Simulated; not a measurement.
# TePtS monolayer, Janus: phonons and vibrational spectra, part 2 of 2

Aim: the phonons of TePtS monolayer, Janus at a cell relaxed beforehand at this level. After the zone centre comes a 6×6×1 q mesh on a 12×12×1 k mesh.

DFT LDA, scalar-relativistic, plane waves, PAW; PAW set soft_1.

So far. Step 2 (Linear response at the zone centre): Before it was imposed, the acoustic sum rule was missed by 1.7e-5 eV/Å² and the charge sum rule by 7.5e-4 e. Small misses are needed for a sound result but don't prove that mesh and cutoff are converged. The lowest optical mode is real, 177 cm⁻¹.

## 3. Phonons on a q mesh

Stability and thermal properties need the whole zone. Linear response on a 6×6×1 q mesh gives force constants as far as a supercell of that size would, and the tensors from the zone-centre run are typed in so that the long-range dipole term is interpolated apart.

File input.yaml:

```yaml
crystal:
  lattice:
    - [3.7318271208, 0.0, 0.0]
    - [-1.8659135604, 3.2318570891, 0.0]
    - [0.0, 0.0, 30.0]
  atoms:
    - { symbol: Pt, position: [0.0, 0.0, 0.3351291675] }
    - { symbol: S, position: [0.3333333333, 0.6666666667, 0.3740054571] }
    - { symbol: Te, position: [0.6666666667, 0.3333333333, 0.287532042] }
  periodic: [true, true, false]
kpoints:
  mp_grid: { grid: [12, 12, 1] }
hamiltonian:
  xc: lda
  pseudopotentials: { kind: paw, paw: { folder: soft_1 }, xc_functional: pbe }
scf:
  occupations: { method: fixed }
output:
  eigenvalues: true
phonons:
  method: dfpt
  qmesh: [6, 6, 1]
  temperatures: { t_max: 1000, t_step: 50 }
  qpath:
    path:
      - [0.0, 0.0, 0.0]
      - [0.5, 0.0, 0.0]
      - [0.33333333, 0.33333333, 0.0]
      - [0.0, 0.0, 0.0]
    npoints: 10
  isolated: true
  non_analytic_term:
    high_frequency_dielectric_tensor: [[4.9031, 0.0, 0.0], [0.0, 4.9031, 0.0], [0.0, 0.0, 1.1659]]
    born_effective_charges:
      - { species: Pt, tensor: [[2.0747, 0.0, 0.0], [0.0, 2.0747, 0.0], [0.0, 0.0, -0.0367]] }
      - { species: S, tensor: [[-2.0211, 0.0, 0.0], [0.0, -2.0211, 0.0], [0.0, 0.0, 0.0053]] }
      - { species: Te, tensor: [[-0.0536, 0.0, 0.0], [0.0, -0.0536, 0.0], [0.0, 0.0, 0.0314]] }
    source: "zone-centre run at this cell"
```

Launch:

```bash
dft run input.yaml --threads 4 --pin off --max-ram 16384MiB --backend cpu --events-out ev --progress --plain --runs-dir out
```

Numbers of over 12 decimals in the logs are rounded to 6 here.

Log:

```text
Warning: phonons: the dynamical matrix that this run interpolates holds no multipole term above the dipole-dipole one, and a site of this crystal is no centre of inversion, so its interpolated transverse optical and acoustic branches and sound speeds can stay off near Gamma, and the density of states and the thermodynamics with them. What a run solves at a wave vector of phonons.qpoints, Gamma apart, where the deck admits one, is free of this, and under fd what a larger phonons.supercell samples
[...]
Crystal: 3 atoms, lattice volume = 361.822 Å³
Basis set: ecut = 420 eV, 7109 PW (Γ), exchange–correlation on 50×50×432 points (8 copies of the dense FFT grid, shifted against one another)
Bands: 24, of which v1, the nominal top of the filled ones, is band 20 counted from 1 (19 counted from 0)
Symmetry: 6 space group operations
k-points: 19 of 144 (time reversal used)
[...]
SCF iter   1: F=—  HF=-19944.824046 eV  |F-HF|=—  |Δ(HF+E_count)|=         —  Δρ=3.25e-2  dr2=5.31e0  ethr=3.10e-3  ⟨swp⟩=7.9  Hψ=2624  notcnv=0  defer=37
[...]
SCF iter  16: F=-19943.777750 eV  HF=-19943.777750 eV  |F-HF|=8.73e-11  |Δ(HF+E_count)|=  1.46e-11  Δρ=1.34e-8  dr2=7.67e-13  ethr=1.00e-12  ⟨swp⟩=23.3  Hψ=4781  notcnv=0
SCF 1 converged in 16 iterations: F = -19943.777750 eV  dr2 = 7.67e-13
[...]
NSCF: frozen V_eff on 19 k-points
[...]
DFPT response loops at q = (0, 0, 0) (fractional): preconditioner auto → none (the input reference at scf.mixing.eps_inf says where Resta's filter doesn't serve); β = 0.50; Broyden in place of MSR1
[...]
SCF converged after 16 iterations
Free energy (F): -19943.777750 eV
[...]
Internal energy: -19943.777750 eV  (E = F + TS)
E sigma→0 (E₀):  -19943.777750 eV
Fermi energy:    -5.709638 eV
[...]
--- Band table (eV; the first three rows and the last of 19) ---
  k-point 0: bands = [... 16 lower, -7.5121, -6.2157, -5.7548, -5.7548, -2.6709 (-2.6709°), -2.6709 (-2.6709°), -1.7953, -0.6718]
  k-point 1: bands = [... 16 lower, -7.5918, -6.3187, -5.7733, -5.7671, -3.2545, -2.8209, -1.5790, -0.4489]
  k-point 2: bands = [... 16 lower, -7.9102, -6.4583, -5.9025, -5.7282, -4.2095, -3.0853, -1.1290, -0.1373]
  k-point 18: bands = [... 16 lower, -8.9713, -7.9399, -7.2154, -6.7571, -4.8563, -3.5340, -0.5340, 1.2702]
  ° read free of the cell's end (the report's vacuum.weakly_bound_levels)
--- Phonons (Γ-DFPT): 6 representative perturbations + reference (Σ response iterations 24) ---
  ASR residual: 3.422e-5 → 0.000e0 eV/Å²; symmetrization residual: 1.343e-5 eV/Å²
  ASR residual per site (eV/Å²): 2.72e-5 1.07e-5 3.42e-5
  Γ frequencies (cm⁻¹): 0.00 0.00 0.00 176.88 176.88 187.88 263.40 263.40 301.01
--- Phonons (arbitrary-q DFPT): 7 irreducible q on the 6×6×1 mesh ---
  q = [0.0000, 0.0000, 0.0000] (star 1, of the zone-centre solve; hermiticity 1.65e-6, symmetrization 5.16e-12): -0.00 -0.00 0.00 176.88 176.88 187.88 263.40 263.40 301.01
  q = [0.0000, 0.1667, 0.0000] (star 6, 9 solved perturbations on 78 of 144 k-point pairs; hermiticity 1.78e-6, symmetrization 1.97e-10): 17.45 39.09 61.96 179.34 181.82 189.45 258.50 274.41 295.09
[...]
q = [0.1667, 0.1667, 0.0000] (star 6, 6 solved perturbations in 666 linear systems a pass and spin channel, the states on 144 of 144 k-point pairs; hermiticity 1.45e-6, symmetrization 1.17e-10): 39.39 72.36 95.52 180.38 185.12 194.42 262.84 269.95 289.84
[...]
sum rule: each row above includes the acoustic sum rule's correction from the zone centre's row sums; it moved no ω² by more than (0.30 cm⁻¹)²
  mesh force constants: q→R imaginary residual 1.53e-18; ASR residual 3.422e-5 → 0.000e0 eV/Å²; symmetrization residual 2.487e-14 eV/Å²
  interpolated dispersion: 31 rows × 9 modes
  density of states and harmonic sums: on the 24×24×1 q-mesh, interpolated from the force constants of a 6×6×1 supercell (with the dipole–dipole term of supplied tensors)
  largest difference from the sums on the solved wave vectors: F 2.78e-2 eV, S 3.36e-5 and C_V 5.83e-6 eV/K
  zero-point energy: 0.099842 eV/cell   skipped modes (ω ≤ 0): 4, of them read as no rigid motion or as one in doubt: 1 (1.042e-2 modes/cell left out, lowest -2.00 cm⁻¹)   left out of the sums: 1.74e-3 of the cell's modes: C_V's classical limit lies that fraction below 3 k_B per atom; for a crystal, a wire or a layer, F and S can be off by more, and a phonons.interpolated_qmesh denser along its periods is the remedy for the sampling
```

Wall time 33 min (4 threads of Arm Neoverse N1, shared host); peak memory 2.7 GiB.

Numbers from this step:

```
sum-rule residual before enforcement                       : 3.42e-5 eV/Å²
lowest frequency on the path                               : -2.046 cm⁻¹
highest frequency on the path or at a solved wavevector    : 301.0 cm⁻¹
mean frequency                                             : 179.3 cm⁻¹
lowest mode on the q mesh (acoustic modes at Γ apart)      : 17.45 cm⁻¹
zero-point energy per atom                                 : 33.28 meV
heat capacity at 300 K                                     : 23.16 J/(mol atoms K)
vibrational entropy at 300 K                               : 33.84 J/(mol atoms K)
edges of the widest gap between branches, on path and mesh : 199.1, 253.4 cm⁻¹
```

Frequencies (cm⁻¹) solved at each irreducible wavevector; negative means imaginary. Frequencies by wavevector, by row:

```tsv
q in reciprocal lattice units	star	mode 1	mode 2	mode 3	mode 4	mode 5	mode 6	mode 7	mode 8	mode 9
0 0 0	1	0	0	0	176.9	176.9	187.9	263.4	263.4	301
0 0.1667 0	6	17.4	39.1	62	179.3	181.8	189.4	258.5	274.4	295.1
0 0.3333 0	6	52.4	73.4	109.1	180.3	184.1	197.7	255.4	272.7	294.4
0 -0.5 0	3	72.1	87.2	126.5	178.4	187.3	199	253.4	265.8	297
0.1667 0.1667 0	6	39.4	72.4	95.5	180.4	185.1	194.4	262.8	269.9	289.8
0.1667 0.3333 0	12	64.9	98.6	119.8	180.7	186.9	197.8	260.4	265.9	289.4
0.3333 0.3333 0	2	70.1	115	120.5	179.5	192.6	195.5	263.2	265	284.7
```

Interpolated from a 6×6×1 q mesh, with the LO-TO term (at Γ the limit along the path; where Γ stands inside the path, tables give the limit on arrival). The phonon branches at the labelled points (cm⁻¹):

```tsv
point	branch 1	branch 2	branch 3	branch 4	branch 5	branch 6	branch 7	branch 8	branch 9
Γ	0	0	0	177	177	188	263	263	301
M	72	87	126	178	187	199	253	266	297
K	70	115	120	180	193	196	263	265	285
Γ	0	0	0	177	177	188	263	263	301
```

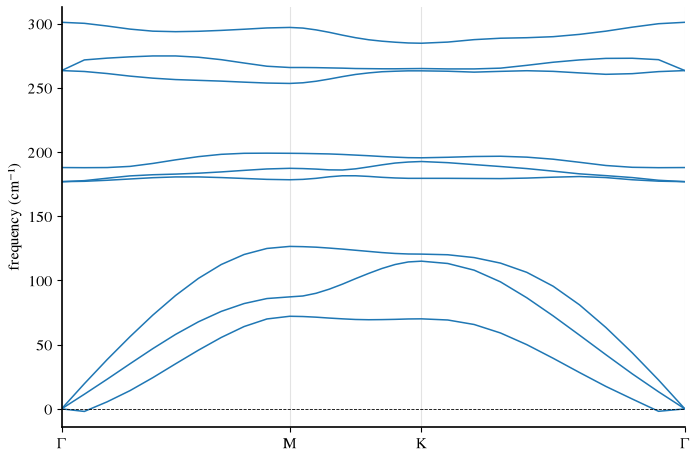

Phonon branches along the path.

Tetrahedra on a 24×24×1 mesh, mean over bins of 5 cm-1. Interpolated from a 6×6×1 q mesh. Table of phonon density of states by wavenumber; read off at these points:

```tsv
wavenumber (cm⁻¹)	phonon density of states (1/cm⁻¹/cell)
-2	0.00254
18	0.00967
32	0.0145
52	0.0237
68	0.0657
88	0.0325
108	0.0259
122	0.0503
142	0
158	0
178	0.0865
182	0.201
192	0.0504
198	0.141
212	0
232	0
248	0
262	0.119
268	0.0896
282	8.1e-4
292	0.105
302	0.00193
```

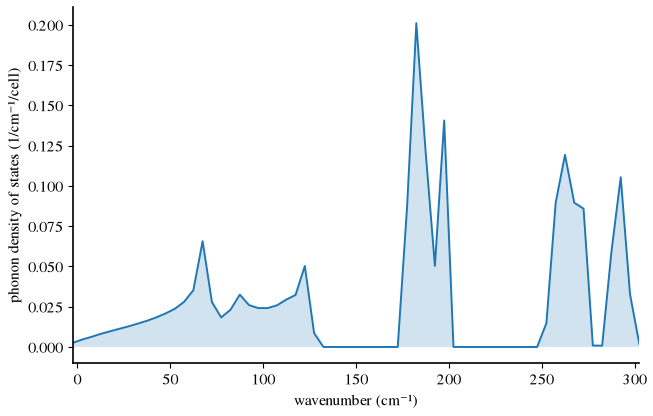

Phonon density of states, plotted against wavenumber.

The partial phonon density of states has structure finer than the step of the table below, so its rows give means over 20 cm⁻¹, whole bins alone (the curve runs from -12.9 to 320 cm⁻¹). Peaks (cm⁻¹: height): Pt 66.7: 0.0280, 181.8: 0.0911, 196.5: 0.0463, 259.3: 0.0110; S 263.5: 0.110, 292.8: 0.0846; Te 66.7: 0.0209, 121.1: 0.0314, 181.8: 0.0948, 196.5: 0.0645.

Phonopy on the run's constants, 17x17x1 mesh, Gaussian sigma 2.4 cm-1. Interpolated from a 6×6×1 q mesh. Partial phonon density of states against wavenumber; means over each step; values in 1/cm⁻¹/cell:

```tsv
wavenumber (cm⁻¹)	Pt	S	Te
0	0.00192	3.3e-4	0.00130
20	0.00560	9.6e-4	0.00399
40	0.00888	0.00146	0.00672
60	0.0187	0.00253	0.0142
80	0.0142	0.00149	0.0125
100	0.0110	8.3e-4	0.0132
120	0.00967	3.1e-4	0.0200
140	5.4e-5	4.0e-7	1.4e-4
160	4.9e-6	8.8e-7	8.2e-6
180	0.0468	0.00443	0.0485
200	0.0210	8.6e-4	0.0282
220	0	0	0
240	4.2e-5	3.2e-4	5.2e-6
260	0.00644	0.0729	5.2e-4
280	0.00274	0.0334	3.5e-4
300	0.00286	0.0305	3.1e-4
```

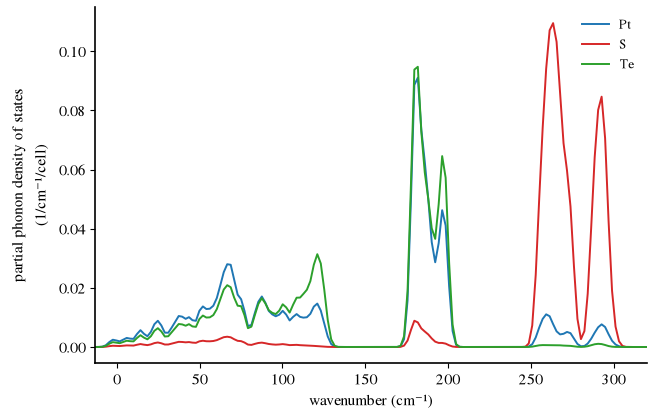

Partial phonon density of states against wavenumber.

Harmonic thermodynamic functions per atom, from the density of states. Interpolated from a 6×6×1 q mesh. Thermodynamic functions, by row:

```tsv
T (K)	F_vib (meV/atom)	S (J/mol-atom/K)	C_V (J/mol-atom/K)
0	33.28	0	0
100	27.96	12.07	14.71
200	8.49	24.79	21.28
300	-22.15	33.84	23.16
400	-60.89	40.62	23.89
500	-105.9	45.99	24.25
600	-155.9	50.43	24.44
700	-210.2	54.21	24.56
800	-268.1	57.5	24.64
900	-329.2	60.4	24.7
1000	-393.2	63.01	24.73
```

Symmetry leaves 7 wavevectors to solve. The lowest mode among them, the acoustic zeros apart, lies at q = (0, 0.167, 0) and is real, 17.4 cm⁻¹.

## 4. Another isotope, element S, natural mass 32.06 amu

An isotope changes the mass and not the force constants, so no new electronic calculation is needed; the shifts show which modes move this element.

The same force constants with the mass of S changed from 32.060 to 33.968 u (phonopy, no LO-TO term). Both lists are sorted by frequency; levels can cross, so a row need not hold one and the same mode. Modes under 3 cm⁻¹ are left out. Isotope shifts, by row:

```tsv
q	rank	natural mass (cm⁻¹)	changed mass (cm⁻¹)
0 0 0	4	176.9	176.4
0 0 0	5	176.9	176.4
0 0 0	6	187.9	187.7
0 0 0	7	263.4	257.3
0 0 0	8	263.4	257.3
0 0 0	9	301	293.5
0 0.1667 0	1	17.45	17.4
0 0.1667 0	2	39.09	38.99
0 0.1667 0	3	61.96	61.82
0 0.1667 0	4	179.3	178.9
0 0.1667 0	5	181.8	181.6
0 0.1667 0	6	189.4	189.3
0 0.1667 0	7	258.5	252.3
0 0.1667 0	8	274.4	267.7
0 0.1667 0	9	295.1	287.6
0 0.3333 0	1	52.44	52.31
0 0.3333 0	2	73.4	73.28
0 0.3333 0	3	109.1	109
0 0.3333 0	4	180.3	179.9
0 0.3333 0	5	184.1	184
0 0.3333 0	6	197.7	197.7
0 0.3333 0	7	255.4	249.1
0 0.3333 0	8	272.7	265.3
0 0.3333 0	9	294.4	286.8
0 -0.5 0	1	72.12	72
0 -0.5 0	2	87.19	87.12
0 -0.5 0	3	126.5	126.5
0 -0.5 0	4	178.4	177.8
0 -0.5 0	5	187.3	187.2
0 -0.5 0	6	199	198.8
0 -0.5 0	7	253.4	247.2
0 -0.5 0	8	265.8	258.4
0 -0.5 0	9	297	289.2
```

A mode of this element alone would shift by -2.85 %. The highest zone-centre frequency without the field goes from 301.0 to 293.5 cm⁻¹ (-2.5 %). The product of the frequency ratios over all optical modes at Γ is 0.924; the product rule, (m/m′)^(3k/2) (M′/M)^(3/2) with k = 1 such atoms and M the mass of the cell, gives 0.924.

## 5. Another isotope, element Te, natural mass 127.6 amu

The same for Te, from 127.60 to 129.91 u.

The same force constants with the mass of Te changed from 127.600 to 129.906 u (phonopy, no LO-TO term). Both lists are sorted by frequency; levels can cross, so a row need not hold one and the same mode. Modes under 3 cm⁻¹ are left out. Isotope shifts, by row:

```tsv
q	rank	natural mass (cm⁻¹)	changed mass (cm⁻¹)
0 0 0	4	176.9	175.9
0 0 0	5	176.9	175.9
0 0 0	6	187.9	186.8
0 0 0	7	263.4	263.4
0 0 0	8	263.4	263.4
0 0 0	9	301	301
0 0.1667 0	1	17.45	17.39
0 0.1667 0	2	39.09	38.95
0 0.1667 0	3	61.96	61.73
0 0.1667 0	4	179.3	178.3
0 0.1667 0	5	181.8	180.9
0 0.1667 0	6	189.4	188.4
0 0.1667 0	7	258.5	258.5
0 0.1667 0	8	274.4	274.4
0 0.1667 0	9	295.1	295.1
0 0.3333 0	1	52.44	52.25
0 0.3333 0	2	73.4	73.11
0 0.3333 0	3	109.1	108.6
0 0.3333 0	4	180.3	179.4
0 0.3333 0	5	184.1	183.4
0 0.3333 0	6	197.7	196.7
0 0.3333 0	7	255.4	255.4
0 0.3333 0	8	272.7	272.6
0 0.3333 0	9	294.4	294.4
0 -0.5 0	1	72.12	71.88
0 -0.5 0	2	87.19	86.81
0 -0.5 0	3	126.5	125.6
0 -0.5 0	4	178.4	177.6
0 -0.5 0	5	187.3	186.8
0 -0.5 0	6	199	197.9
0 -0.5 0	7	253.4	253.4
0 -0.5 0	8	265.8	265.8
0 -0.5 0	9	297	297
```

A mode of this element alone would shift by -0.89 %. The highest zone-centre frequency without the field goes from 301.0 to 301.0 cm⁻¹ (+0.0 %). The product of the frequency ratios over all optical modes at Γ is 0.983; the product rule, (m/m′)^(3k/2) (M′/M)^(3/2) with k = 1 such atoms and M the mass of the cell, gives 0.983.

## 6. Summary of results

* space group (within 0.01 Å): P3m1
* area per atom: 4.02 Å²
* gap on the k-mesh: 0.853 eV
* highest optical mode at the zone centre (no LO-TO term): 301 cm⁻¹
* lowest optical zone-centre mode: 177 cm⁻¹
* largest Born charge (third of the trace): 1.37 e
* lowest mode on the q mesh (acoustic modes at Γ apart): 17.4 cm⁻¹
* highest frequency on the path or at a solved wavevector: 301 cm⁻¹
* zero-point energy per atom: 33.3 meV
* heat capacity at 300 K: 23.2 J/(mol atoms K)
* vibrational entropy at 300 K: 33.8 J/(mol atoms K)
* imaginary modes on the 6×6×1 q mesh: none

The structure is a minimum as far as tested: no mode is imaginary at the 7 irreducible wavevectors of the 6×6×1 mesh, and the softest away from the acoustic zeros lies at 17 cm⁻¹. Without the field, the optical modes at Γ span 177 to 301 cm⁻¹. The highest mode in this list at Γ, 301.0 cm⁻¹, is mostly motion of S (88 % of the kinetic energy). The strongest infrared line is at 263 cm⁻¹. Averaged over orientations, the strongest Raman line at 532 nm and 300 K is at 301 cm⁻¹. The tensors are the static, non-resonant ones, while 532 nm light (2.33 eV) lies above the computed gap. On the path and the mesh, the widest gap between branches runs from 199 to 253 cm⁻¹. In a sheet or slab the interpolated bending branch near Γ is rough, since the rotational sum rule isn't imposed. Dielectric tensors refer to the cell with its vacuum. The program warns that the interpolation holds no quadrupole term, so branches close to Γ can be off in this crystal. Spin-orbit coupling is left out, which can matter for the heavy elements here. The PAW files were made for PBE and serve the other functionals too. The starting cell was built on a prototype and not taken from a measurement. These are harmonic frequencies at zero temperature: anharmonic shifts, linewidths and thermal expansion are left out.

[Logs are printed without paths, hosts, clocks, repeated set-up lines and the standing remarks that a program may print on its own settings, such as how far it seeks lower states.]

[Hosts, paths, dates, database ids (printed as entryN), source tags and the programs' standing remarks are cut or masked in the printed files.]
